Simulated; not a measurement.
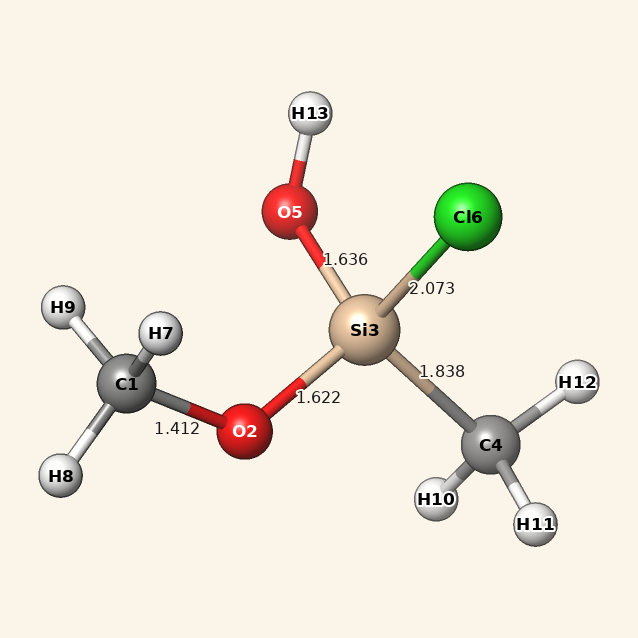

Bond lengths are marked in Å; every bond is drawn as one stick. Computed geometry: PBE0-D4/def2-TZVP optimisation. No frequency run is at hand to confirm it as a minimum.

**Which of the marked bonds are single, double, triple or aromatic?**

C1–O2 single; O2–Si3 single; Si3–C4 single; Si3–O5 single; Si3–Cl6 single.

**Write the SMILES.**

CO[Si@@](C)(O)Cl

The PBE0-D4/def2-TZVP relaxation behind this (13 atoms in its input) took 97 s on one NVIDIA H100 GPU, with 2 threads of AMD EPYC 7R13. The host and GPU were shared with other jobs. The program was a development build.
